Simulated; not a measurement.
# GdAg2 (I4/mmm): the equilibrium volume

Aim: the volume at which the pressure of GdAg2 (I4/mmm) vanishes. The start comes from a prototype table, not from a measured structure.

Program: an electronic-structure code. Level of theory: DFT PBE, scalar-relativistic, plane waves, PAW. These are calculated values, not measurements.

### Step 1. The starting structure

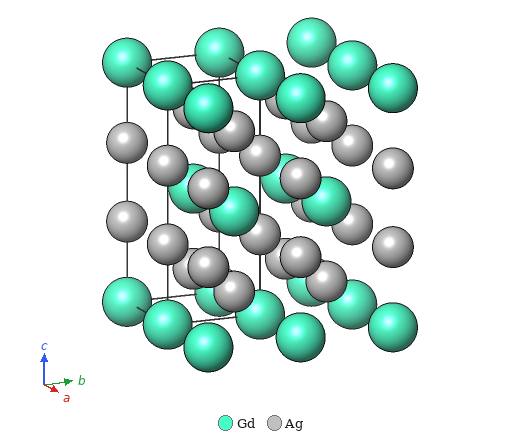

The starting structure, seen slightly off an axis (gadolinium teal, silver light grey). 2×2×1 cells are drawn. Atoms on the faces are drawn again on the opposite ones. The cell drawn here is the conventional one.

As a file:

```xyz
3
Lattice="-1.8907 1.8907 4.6275 1.8907 -1.8907 4.6275 1.8907 1.8907 -4.6275" Properties=species:S:1:pos:R:3 pbc="T T T"
Gd    0.0000    0.0000    0.0000
Ag    0.0000    0.0000    3.1032
Ag    0.0000    0.0000    6.1518
```

The moments start at Gd 7.00 μB.

### Step 2. The first run (PBE, 6×6×6 mesh)

input.yaml

```yaml
crystal:
  lattice:
    - [-1.89066737, 1.89066737, 4.62748857]
    - [1.89066737, -1.89066737, 4.62748857]
    - [1.89066737, 1.89066737, -4.62748857]
  atoms:
    - { symbol: Gd, position: [0.0, 0.0, 0.0], spin: 7.0 }
    - { symbol: Ag, position: [0.3353, 0.3353, 0.0] }
    - { symbol: Ag, position: [0.6647, 0.6647, 0.0] }
basis:
  ecutwfc: 420
kpoints:
  mp_grid: { grid: [6, 6, 6] }
hamiltonian:
  xc: pbe
scf:
  occupations: { method: gaussian, width: 0.1 }
  lower_state_search: "off"
output:
  forces: true
  stress: true
  eigenvalues: true
  populations: true
  hubbard: { sites: [{ species: Gd, l: f }] }
magnetization:
  spin_polarized: true
```

On the command line:

```console
$ dft run input.yaml --threads 8 --pin off --max-ram 14336MiB --backend cpu --events-out ev --progress --plain --runs-dir out
```

Log, cut to the lines that bear on the results:

```text
Warning: RAYON_NUM_THREADS=8 ignored (pool sized by the plan → 8); use --threads N
Gd: projections on atomic orbitals take those of the free atom [Kr 4d10] 4f7 5s2 5p6 5d1 6s2, of charge +0.00 (hamiltonian.pseudopotentials.projection_atoms); the dataset's partial waves leave at most 2.5e-4 of an orbital's norm unspanned inside its sphere
[...]
Pseudopotentials: kind: paw
Pseudopotential: Gd, paw, valence charge 18, recommended cutoff 420 eV (normal), Gd.paw
Pseudopotential: Ag, paw, valence charge 19, recommended cutoff 420 eV (normal), Ag.paw
Functional definition: PBE
[...]
Crystal: 3 atoms, lattice volume = 66.166 Å³
Basis set: ecut = 420 eV, 1267 PW (Γ), exchange–correlation on 72×72×72 points (8 copies of the dense FFT grid, shifted against one another)
Bands: 38, of which v1, the nominal top of the filled ones, is band 28 counted from 1 (27 counted from 0)
Symmetry: 16 space group operations
Space group: I4/mmm (ITA 139), of the structure as read, at distance tolerance 4.0e-5 Å
Magnetic group: BNS 139.531 (UNI 1191), of the structure as read, at distance tolerance 4.0e-5 Å
k-points: 30 of 216
[...]
Starting moments: Σ|m| = 7 μB on 1 of 3 sites
[...]
SCF iter   1: F=—  HF=-24517.244260 eV  |F-HF|=—  |Δ(HF+E_count)|=         —  Δρ=2.00e-1 (↑2.00e-1 ↓1.85e-1)  dr2=1.24e2  dr2_m=2.80e0  M=4.947 μB ∫|m|=4.947 μB  β_m=0.06  ethr=3.10e-3  ⟨swp⟩=5.4  Hψ=7365  notcnv=0
[...]
SCF converged after 18 iterations
Magnetization: 7.0906 μB (31.5453 up, 24.4547 down)
Absolute magnetization: 7.1288 μB (∫|ρ↑−ρ↓|, with the PAW one-centre terms)
Spin contamination: 0.0159 ħ² per cell (⟨S²⟩ above its minimum at these occupations)
Per-site moments (μB) at R_I (Å): [(6.972745276187721, 1.269583641430816), (-0.003737547300189589, 1.2575431563403499), (-0.003737547300190127, 1.2575431563403499)]
Free energy (F): -24514.193524 eV
[...]
E sigma→0 (E₀):  -24514.188935 eV
Entropy (-TS):   -0.009178 eV (-3.059 meV/atom)
Fermi energy:    15.185837 eV
[...]
--- Forces (eV/Å), atoms counted from 1 ---
  atom   1  Gd    -0.00000000     0.00000000    -0.00000000
  atom   2  Ag     0.00000000    -0.00000000    -0.28200341
  atom   3  Ag     0.00000000    -0.00000000     0.28200341
[...]
--- Stress (GPa, compression-positive) ---
        1.682847       0.000000       0.000000
        0.000000       1.682847       0.000000
        0.000000       0.000000       1.099176
  P = ⅓ Tr σ = 1.4883 GPa (14.883 kbar)
--- Band table (eV; the first three rows and the last of 60) ---
[...]
--- Löwdin populations: 3 sites ---
  site symbol       q [e]    m [muB]
     0     Gd     18.2523     7.1188
     1     Ag     18.7197    -0.0183
     2     Ag     18.7197    -0.0183
  spilling = 0.005506 (of n_electrons = 56.000000)
--- Occupation matrices: 1 shell (Löwdin-built; ε = 2.00e-2, provisional) ---
  Gd0 f_4F: site group D4h (4/mmm)
  Gd0 f_4F up     Tr n = 6.9967  λ = 0.999 0.999 0.999 0.999 1.000 1.000 1.000  [7× z3 0.14 Eu(0.57)]
  Gd0 f_4F dn     Tr n = 0.1282  λ = 0.010 0.011 0.012 0.012 0.019 0.032 0.032  [7× z3 0.14 Eu(0.57)]
  Tr n, λ and their labels are of the run-group-symmetrised matrices; stabiliser: 16 of 32 elements of G0×{1,Θ} (closed), max defect 2.7e-15 at τ = 4.2e-3
```

Wall time 2.3 s (8 threads of Arm Neoverse V2, shared host); peak memory 0.5 GiB.

This gives: volume 22.055 Å³/atom, pressure 1.49 GPa, metallic, spin moments in the atoms' spheres Gd 6.97 μB.

### Step 3. Relaxing cell and atoms

input.yaml

```yaml
crystal:
  lattice:
    - [-1.89066737, 1.89066737, 4.62748857]
    - [1.89066737, -1.89066737, 4.62748857]
    - [1.89066737, 1.89066737, -4.62748857]
  atoms:
    - { symbol: Gd, position: [0.0, 0.0, 0.0], spin: 7.67 }
    - { symbol: Ag, position: [0.3353, 0.3353, 0.0] }
    - { symbol: Ag, position: [0.6647, 0.6647, 0.0] }
basis:
  ecutwfc: 420
kpoints:
  mp_grid: { grid: [12, 12, 12] }
hamiltonian:
  xc: pbe
scf:
  occupations: { method: gaussian, width: 0.05 }
  lower_state_search: "off"
output:
  forces: true
  stress: true
  eigenvalues: true
  populations: true
  hubbard: { sites: [{ species: Gd, l: f }] }
  write_density: true
  write_potential: true
  elf: true
  volumetric_format: npy
magnetization:
  spin_polarized: true
relax:
  adjacent_minimum: "off"
  f_tol: 0.005
  max_steps: 80
  cell: { stress_tol: 0.05 }
```

On the command line:

```console
$ dft run input.yaml --threads 8 --pin off --max-ram 14336MiB --backend cpu --events-out ev --progress --plain --runs-dir out
```

Log:

```text
Warning: RAYON_NUM_THREADS=8 ignored (pool sized by the plan → 8); use --threads N
Gd: projections on atomic orbitals take those of the free atom [Kr 4d10] 4f7 5s2 5p6 5d1 6s2, of charge +0.00 (hamiltonian.pseudopotentials.projection_atoms); the dataset's partial waves leave at most 2.5e-4 of an orbital's norm unspanned inside its sphere
Engine: dft, aarch64-unknown-linux-gnu
[... 4 set-up lines as earlier in the session ...]
  parameter kappa = 0.804
  parameter beta = 0.06672455060314922
  exchange = pbe_x(kappa = kappa, mu = beta*pi^2/3)
  correlation = pbe_c(beta = beta)
Crystal: 3 atoms, lattice volume = 66.166 Å³
Basis set: ecut = 420 eV, 1267 PW (Γ), exchange–correlation on 72×72×72 points (8 copies of the dense FFT grid, shifted against one another)
Bands: 39, of which v1, the nominal top of the filled ones, is band 28 counted from 1 (27 counted from 0)
[... 2 set-up lines as earlier in the session ...]
Magnetic group: BNS 139.531 (UNI 1191), of the structure as read, at distance tolerance 4.0e-5 Å
k-points: 163 of 1728
Non-local potential: Gd, projectors of the file, l = 0: 3, l = 1: 2, l = 2: 2, l = 3: 3
Non-local potential: Ag, projectors of the file, l = 0: 3, l = 1: 2, l = 2: 2, l = 3: 1
PAW form: soft (Blöchl's): semilocal exchange-correlation on the pseudo side does not see the compensation charge
PAW one-centre angular grid: Gd, 590 points (default); XC on 64 Gauss nodes
PAW one-centre angular grid: Ag, 590 points (default); XC on 64 Gauss nodes
Initial density: superposition of atomic densities (chi_scale 0.1, normalization cell, long waves kept (reshape's long-wave potential 0.00 eV rms))
Starting moments: Σ|m| = 7.67 μB on 1 of 3 sites
Initial wavefunctions: pseudopotential atomic-orbital guess
Functional: x = pbe(κ = 0.804, μ = 0.2195149727645171), c = pbe(β = 0.06672455060314922)
SCF iter   1: F=—  HF=-24516.738890 eV  |F-HF|=—  |Δ(HF+E_count)|=         —  Δρ=1.85e-1 (↑1.85e-1 ↓1.58e-1)  dr2=9.39e1  dr2_m=3.52e0  M=5.491 μB ∫|m|=5.501 μB  β_m=0.07  ethr=3.10e-3  ⟨swp⟩=5.6  Hψ=42855  notcnv=0  defer=6
Mixer restart at iter 1: flushing history
preconditioner: auto → Kerker (q_TF=auto, 2.653 Å⁻¹)  [metal: Δε(μ)=0.000 eV  Ē_g=8.799 eV  σ=0.050 eV  W_gap=0.00  n_scr=22 (ndim 8)  ℏωp=28.1 eV  f_vac=0.000  D(μ)=34.98/eV (n_scr^D=1038)]
spin=Collinear: Kerker preconditioning applied to the charge; magnetization (m = ρ↑ − ρ↓) channel mixes plain (no charge-response kernel on spin).
SCF iter   2: F=—  HF=-24514.423021 eV  |F-HF|=—  |Δ(HF+E_count)|=    2.32e0  Δρ=1.95e-1 (↑1.51e-1 ↓1.95e-1)  dr2=1.28e1  dr2_m=1.61e1  M=7.612 μB ∫|m|=7.855 μB  β_m=0.21  ethr=3.10e-3  ⟨swp⟩=3.1  Hψ=24217  notcnv=0  defer=753
Mixer restart at iter 2: flushing history
SCF iter   3: F=—  HF=-24513.719714 eV  |F-HF|=—  |Δ(HF+E_count)|=   7.03e-1  Δρ=1.56e-1 (↑1.22e-1 ↓1.56e-1)  dr2=9.98e0  dr2_m=1.02e1  M=7.457 μB ∫|m|=7.674 μB  β_m=0.39  ethr=3.10e-3  ⟨swp⟩=2.0  Hψ=20130  notcnv=0  defer=758
Mixer restart at iter 3: flushing history
SCF iter   4: F=—  HF=-24512.573943 eV  |F-HF|=—  |Δ(HF+E_count)|=    1.15e0  Δρ=9.46e-2 (↑7.81e-2 ↓9.46e-2)  dr2=6.41e0  dr2_m=3.60e0  M=7.173 μB ∫|m|=7.352 μB  β_m=1.00  ethr=3.10e-3  ⟨swp⟩=2.0  Hψ=21614  notcnv=0  defer=812
SCF iter   5: F=—  HF=-24511.033206 eV  |F-HF|=—  |Δ(HF+E_count)|=    1.54e0  Δρ=3.92e-2 (↑1.13e-2 ↓3.92e-2)  dr2=1.12e0  dr2_m=1.59e-1  M=7.253 μB ∫|m|=7.319 μB  β_m=1.00  ethr=3.10e-3  ⟨swp⟩=2.8  Hψ=24703  notcnv=0  defer=821
SCF iter   6: F=—  HF=-24512.217493 eV  |F-HF|=—  |Δ(HF+E_count)|=    1.18e0  Δρ=1.57e-2 (↑1.47e-2 ↓1.57e-2)  dr2=4.49e-1  dr2_m=4.27e-4  M=7.183 μB ∫|m|=7.236 μB  β_m=0.30  ethr=2.00e-3  ⟨swp⟩=2.3  Hψ=22640  notcnv=0  defer=844
SCF iter   7: F=—  HF=-24513.399485 eV  |F-HF|=—  |Δ(HF+E_count)|=    1.18e0  Δρ=3.31e-2 (↑6.31e-3 ↓3.31e-2)  dr2=8.57e-1  dr2_m=1.34e-1  M=6.775 μB ∫|m|=6.831 μB  β_m=0.30  ethr=8.01e-4  ⟨swp⟩=2.6  Hψ=22732  notcnv=0  defer=844
SCF iter   8: F=—  HF=-24513.797869 eV  |F-HF|=—  |Δ(HF+E_count)|=   3.98e-1  Δρ=1.65e-2 (↑7.35e-3 ↓1.65e-2)  dr2=9.61e-2  dr2_m=8.06e-2  M=7.138 μB ∫|m|=7.184 μB  β_m=1.00  ethr=8.01e-4  ⟨swp⟩=2.5  Hψ=21908  notcnv=0  defer=815
SCF iter   9: F=—  HF=-24513.921770 eV  |F-HF|=—  |Δ(HF+E_count)|=   1.24e-1  Δρ=6.45e-3 (↑5.13e-3 ↓6.45e-3)  dr2=1.03e-1  dr2_m=2.94e-4  M=7.142 μB ∫|m|=7.184 μB  β_m=1.00  ethr=1.72e-4  ⟨swp⟩=1.9  Hψ=14963  notcnv=0  defer=811
SCF iter  10: F=—  HF=-24514.060296 eV  |F-HF|=—  |Δ(HF+E_count)|=   1.39e-1  Δρ=5.17e-3 (↑5.17e-3 ↓4.35e-3)  dr2=5.88e-2  dr2_m=1.28e-4  M=7.138 μB ∫|m|=7.179 μB  β_m=0.30  ethr=1.72e-4  ⟨swp⟩=2.5  Hψ=18323  notcnv=0  defer=812
Mixer restart at iter 10: flushing history
spin-set hold released at iteration 10 (site moments contracting): the magnetisation degrees of freedom join the quasi-Newton model from the next iteration; the mixer history was flushed
SCF iter  11: F=—  HF=-24514.116287 eV  |F-HF|=—  |Δ(HF+E_count)|=   5.60e-2  Δρ=2.51e-3 (↑2.03e-3 ↓2.51e-3)  dr2=1.08e-3  dr2_m=2.85e-3  M=7.088 μB ∫|m|=7.128 μB  β_m=0.51  ethr=1.05e-4  ⟨swp⟩=2.5  Hψ=21367  notcnv=0  defer=814
SCF iter  12: F=—  HF=-24514.201809 eV  |F-HF|=—  |Δ(HF+E_count)|=   8.55e-2  Δρ=5.95e-3 (↑3.03e-3 ↓5.95e-3)  dr2=5.19e-2  dr2_m=1.57e-3  M=7.133 μB ∫|m|=7.171 μB  β_m=0.46  ethr=1.92e-6  ⟨swp⟩=3.3  Hψ=27658  notcnv=0  defer=812
SCF iter  13: F=—  HF=-24514.192526 eV  |F-HF|=—  |Δ(HF+E_count)|=   9.28e-3  Δρ=1.18e-3 (↑2.97e-4 ↓1.18e-3)  dr2=1.69e-3  dr2_m=1.47e-4  M=7.102 μB ∫|m|=7.138 μB  β_m=0.73  ethr=1.92e-6  ⟨swp⟩=3.0  Hψ=24124  notcnv=0  defer=820
SCF iter  14: F=—  HF=-24514.192217 eV  |F-HF|=—  |Δ(HF+E_count)|=   3.09e-4  Δρ=1.72e-4 (↑1.72e-4 ↓1.22e-4)  dr2=7.97e-5  dr2_m=3.95e-6  M=7.096 μB ∫|m|=7.132 μB  β_m=0.74  ethr=1.92e-6  ⟨swp⟩=1.5  Hψ=15973  notcnv=0  defer=819
SCF iter  15: F=—  HF=-24514.192222 eV  |F-HF|=—  |Δ(HF+E_count)|=   4.90e-6  Δρ=2.09e-4 (↑7.23e-5 ↓2.09e-4)  dr2=1.18e-5  dr2_m=1.01e-5  M=7.094 μB ∫|m|=7.130 μB  β_m=0.87  ethr=1.42e-7  ⟨swp⟩=1.8  Hψ=15926  notcnv=0  defer=819
SCF iter  16: F=—  HF=-24514.192230 eV  |F-HF|=—  |Δ(HF+E_count)|=   8.59e-6  Δρ=1.69e-5 (↑1.69e-5 ↓1.58e-5)  dr2=4.36e-7  dr2_m=3.33e-8  M=7.093 μB ∫|m|=7.129 μB  β_m=0.94  ethr=2.10e-8  ⟨swp⟩=2.0  Hψ=17917  notcnv=0  defer=819
SCF iter  17: F=—  HF=-24514.192231 eV  |F-HF|=—  |Δ(HF+E_count)|=   2.49e-7  Δρ=1.92e-5 (↑3.50e-6 ↓1.92e-5)  dr2=2.97e-7  dr2_m=5.23e-8  M=7.093 μB ∫|m|=7.129 μB  β_m=0.97  ethr=7.79e-10  ⟨swp⟩=2.0  Hψ=18435  notcnv=0  defer=819
iter 18 did not close the SCF: its close was put off until two iterations running show no level that it waits for move by more than its bar (scf_convergence_deferred on its scf_iter line)
SCF iter  18: F=-24514.192231 eV  HF=-24514.192231 eV  |F-HF|=2.28e-9  |Δ(HF+E_count)|=   1.45e-8  Δρ=3.38e-6 (↑9.36e-7 ↓3.38e-6)  dr2=7.25e-9  dr2_m=2.10e-9  M=7.093 μB ∫|m|=7.129 μB  β_m=0.98  ethr=1.79e-10  ⟨swp⟩=13.6  Hψ=90696  notcnv=0
iter 19 did not close the SCF: its close was put off until two iterations running show no level that it waits for move by more than its bar (scf_convergence_deferred on its scf_iter line)
SCF iter  19: F=-24514.192231 eV  HF=-24514.192231 eV  |F-HF|=1.32e-9  |Δ(HF+E_count)|=  6.91e-10  Δρ=1.30e-6 (↑2.97e-7 ↓1.30e-6)  dr2=1.48e-9  dr2_m=2.05e-10  M=7.093 μB ∫|m|=7.129 μB  β_m=0.99  ethr=1.29e-11  ⟨swp⟩=5.7  Hψ=62596  notcnv=0
SCF iter  20: F=-24514.192231 eV  HF=-24514.192231 eV  |F-HF|=1.35e-10  |Δ(HF+E_count)|=  1.31e-10  Δρ=3.45e-7 (↑2.18e-7 ↓3.45e-7)  dr2=1.38e-10  dr2_m=1.05e-11  M=7.093 μB ∫|m|=7.129 μB  ethr=2.65e-12  ⟨swp⟩=5.1  Hψ=64621  notcnv=0
SCF 1 converged in 20 iterations: F = -24514.192231 eV  dr2 = 1.38e-10
relax step   1: F+E_penalty+E_count = -24514.19223061 eV  Δ(F+E_penalty+E_count) = +0.000e0 eV  max|allowed force component| = 2.846e-1 eV/Å  Δτ_max = 0.0000 Å  P = +1.365 GPa  Ω = 66.166 Å³  (20 SCF iters, dr2 threshold 1.00e-7 eV, accepted)
[... from here on, the SCF cycles and remarks between the steps are left out ...]
relax step   2: F+E_penalty+E_count = -24514.20478514 eV  Δ(F+E_penalty+E_count) = -1.255e-2 eV  max|allowed force component| = 4.594e-2 eV/Å  Δτ_max = 0.0555 Å  P = -1.008 GPa  Ω = 68.252 Å³  energy of the carried Pulay correction = -6.309e-4 eV  (10 SCF iters, dr2 threshold 3.00e-7 eV, accepted)
relax step   3: F+E_penalty+E_count = -24514.21142469 eV  Δ(F+E_penalty+E_count) = -6.640e-3 eV  max|allowed force component| = 2.383e-3 eV/Å  Δτ_max = 0.0001 Å  P = -0.059 GPa  Ω = 67.201 Å³  energy of the carried Pulay correction = -3.156e-4 eV  (9 SCF iters, dr2 threshold 3.00e-7 eV, accepted)
relax step   4: F+E_penalty+E_count = -24514.21220007 eV  Δ(F+E_penalty+E_count) = -7.754e-4 eV  max|allowed force component| = 8.101e-3 eV/Å  Δτ_max = 0.0047 Å  P = +0.086 GPa  Ω = 67.009 Å³  energy of the carried Pulay correction = -2.572e-4 eV  (7 SCF iters, dr2 threshold 1.99e-7 eV, accepted)
relax step   5: F+E_penalty+E_count = -24514.21228488 eV  Δ(F+E_penalty+E_count) = -8.480e-5 eV  max|allowed force component| = 1.156e-3 eV/Å  Δτ_max = 0.0043 Å  P = -0.058 GPa  Ω = 67.120 Å³  energy of the carried Pulay correction = -2.911e-4 eV  (6 SCF iters, dr2 threshold 8.40e-8 eV, accepted)
relax step   6: F+E_penalty+E_count = -24514.21231334 eV  Δ(F+E_penalty+E_count) = -2.847e-5 eV  max|allowed force component| = 4.658e-6 eV/Å  Δτ_max = 0.0003 Å  P = +0.001 GPa  Ω = 67.062 Å³  energy of the carried Pulay correction = -2.735e-4 eV  (6 SCF iters, dr2 threshold 1.25e-8 eV, accepted)
relax step   7: F+E_penalty+E_count = -24514.21258822 eV  Δ(F+E_penalty+E_count) = -2.749e-4 eV  max|allowed force component| = 1.919e-5 eV/Å  Δτ_max = 0.0000 Å  P = +0.000 GPa  Ω = 67.062 Å³  stress off target by 5.30e-5 GPa  SCF on the basis re-selected at this cell (its energy is not comparable with the rows above)  (7 SCF iters)
basis re-selected at this cell: Δ(F+E_penalty+E_count) = -2.749e-4 eV, ΔP = -0.001 GPa vs the last step (what re-selecting the basis moved, of the pressure what is left beyond the Pulay correction that the steps carried, after the strain that the cell walked since its last selection, with what the two solves' SCF thresholds leave and, on support functions, any second-order correction that the steps lacked; it is no measure of the basis error at this ecutwfc). The dense FFT grid was sized anew with the basis: this SCF ran on 40×40×40 points, the steps before it on 36×36×36, so part of this shift can come from that change (see relax.cell in the input reference). This SCF's stress stands 5.30e-5 GPa from its target on what of the cell is left free (relax.cell.stress_tol is 5.00e-2 GPa) and its largest allowed force component is 1.92e-5 eV/Å (relax.f_tol is 5.00e-3 eV/Å): within both
SCF converged after 7 iterations
Magnetization: 7.0973 μB (31.5487 up, 24.4513 down)
Absolute magnetization: 7.1356 μB (∫|ρ↑−ρ↓|, with the PAW one-centre terms)
Spin contamination: 0.0142 ħ² per cell (⟨S²⟩ above its minimum at these occupations)
Per-site moments (μB) at R_I (Å): [(6.97198019890185, 1.2740461745438205), (-0.004201258104317074, 1.2579636970200012), (-0.004201258104317086, 1.2579636970200012)]
Free energy (F): -24514.212588 eV
Harris-Foulkes:  -24514.212588 eV  (|F-HF|=3.64e-12)
Internal energy: -24514.210609 eV  (E = F + TS)
E sigma→0 (E₀):  -24514.211599 eV
Entropy (-TS):   -0.001979 eV (-0.660 meV/atom)
Fermi energy:    14.983306 eV
--- Per-component energies (eV) ---
  E_band       = -557.605887
  E_kinetic    = 1455.581623
  E_local      = -6901.952331  (includes V_loc(G=0)·N_el)
  E_nonlocal   = 447.599247
  E_hartree    = 3044.653617
  E_xc         = -603.312345
  E_vxc        = -723.076518  (∫ρ·V_xc dr)
  E_paw        = -14252.069382  (= ΣΔE_a)
  E_vpaw       = -925.065728  (= ΣTr[D̂ρ^β])
  E_aug_tail   = 0.000613  (compensation charges beyond the density's cutoff)
  E_ewald      = -7704.711651
  E_smearing   = -0.001979  (= −TS)
  E_closure    = -0.000000  (closes the sum)
  Σ components = -24514.212588   (vs F -24514.212588, Δ=0.00e0)
--- Forces (eV/Å), atoms counted from 1 ---
  atom   1  Gd     0.00000000     0.00000000     0.00000000
  atom   2  Ag     0.00000000     0.00000000     0.00001919
  atom   3  Ag     0.00000000    -0.00000000    -0.00001919
  max |Σ_I F_I| component: 3.47e-18 eV/Å
--- Stress (GPa, compression-positive) ---
       -0.000007       0.000000       0.000000
        0.000000      -0.000007       0.000000
        0.000000      -0.000000       0.000053
  P = ⅓ Tr σ = 0.0000 GPa (0.000 kbar)
--- Band table (eV; the first three rows and the last of 326) ---
  k-point 0 ↑: bands = ["-77.3721", "-77.3667", "-40.8576", "-40.8324", "-40.8313", "-40.8313", "-40.8031", "-40.8031", "-30.3730", "-7.8198", "-7.6911", "-7.6911", "8.3762", "9.4399", "9.8797", "9.9697", "10.0269", "10.0269", "10.1121", "10.1339", "10.2184", "10.2184", "10.2247", "10.2918", "10.2918", "10.3057", "10.3553", "10.6417", "10.6417", "11.1233", "13.7756", "15.3482", "16.5235", "16.5235", "17.3068", "18.8355", "22.4326", "23.8240", "23.8240"]
[... 3 lines left out ...]
--- Relaxed structure (6 steps of the walk, 6 accepted, 1 SCFs on fresh bases) ---
  F+E_penalty+E_count = -24514.21258822 eV   max|allowed force component| = 1.919e-5 eV/Å   (the final SCF, on the basis selected at the relaxed cell)
  cell:  # Å, volume = 67.0623 Å³
    - [-1.887957191187322, 1.887957191187322, 4.703643400500388]
    - [1.887957191187322, -1.887957191187322, 4.703643400500388]
    - [1.887957191187322, 1.887957191187322, -4.703643400500388]
  atoms:
    - { symbol: Gd, position: [-3.1239469850215946e-20, -3.1239469850215916e-20, 3.979104925930277e-35] }
    - { symbol: Ag, position: [0.3283196156456423, 0.3283196156456423, -3.901761595573752e-35] }
    - { symbol: Ag, position: [0.6716803843543577, 0.6716803843543577, -2.2656915757595322e-35] }
--- Löwdin populations: 3 sites ---
  site symbol       q [e]    m [muB]
     0     Gd     18.2219     7.1277
     1     Ag     18.7285    -0.0197
     2     Ag     18.7285    -0.0197
  spilling = 0.005736 (of n_electrons = 56.000000)
--- Occupation matrices: 1 shell (Löwdin-built; ε = 2.00e-2, provisional) ---
  Gd0 f_4F: site group D4h (4/mmm)
  Gd0 f_4F up     Tr n = 6.9968  λ = 0.999 0.999 0.999 0.999 1.000 1.000 1.000  [7× z3 0.14 Eu(0.57)]
  Gd0 f_4F dn     Tr n = 0.1338  λ = 0.009 0.009 0.012 0.012 0.018 0.037 0.037  [7× z3 0.14 Eu(0.57)]
  Tr n, λ and their labels are of the run-group-symmetrised matrices; stabiliser: 16 of 32 elements of G0×{1,Θ} (closed), max defect 2.7e-15 at τ = 4.2e-3
```

Wall time 54 s (8 threads of Arm Neoverse V2, shared host); peak memory 0.94 GiB.

How the relaxation went:

| step | energy from step 1 (meV/atom) | largest force component (eV/Å) | pressure (GPa) | volume (Å³/atom) |
| --- | --- | --- | --- | --- |
| 1 | 0.0 | 0.285 | 1.36 | 22.055 |
| 2 | -4.2 | 0.046 | -1.01 | 22.751 |
| 3 | -6.4 | 0.002 | -0.06 | 22.400 |
| 4 | -6.7 | 0.008 | 0.09 | 22.336 |
| 5 | -6.7 | 0.001 | -0.06 | 22.373 |
| 6 | -6.7 | 0.000 | 0.00 | 22.354 |
| 7 | -6.8 | 0.000 | 0.00 | 22.354 |

Step 1 is the start. Step 7 repeats the geometry before it on a plane-wave basis chosen anew for the final cell, which shifts the energy by -0.1 meV/atom. The run keeps the 16 symmetry operations that it found, so it can't reach a distortion that breaks them.

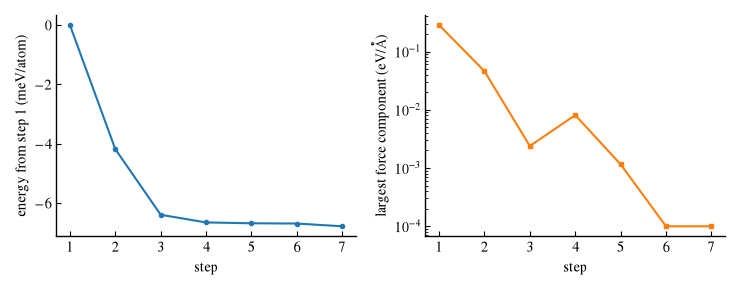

Energy and largest force along the relaxation.

Read off: volume 22.354 Å³/atom, pressure 0.00 GPa, metallic, spin moments in the atoms' spheres Gd 6.97 μB.

### Step 4. The cell, before and after

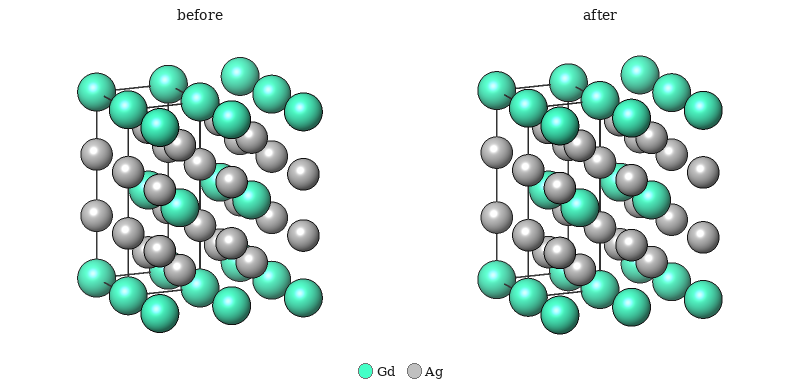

The structure before (left) and after (right), at one scale. Drawn in the start's conventional cell.

How the cell compares, before and after:

| cell as typed | before | after | change |
| --- | --- | --- | --- |
| a (Å) | 5.344 | 5.409 | +1.2 % |
| b (Å) | 5.344 | 5.409 | +1.2 % |
| c (Å) | 5.344 | 5.409 | +1.2 % |
| α (°) | 138.56 | 139.14 | +0.58° |
| β (°) | 138.56 | 139.14 | +0.58° |
| γ (°) | 60.04 | 59.16 | -0.88° |
| volume (Å³/atom) | 22.055 | 22.354 | +1.4 % |
| shortest distance (Å) | 3.049 | 3.050 | 0 % |
| space group | I4/mmm | I4/mmm | same |

[end of part 1 of 2]
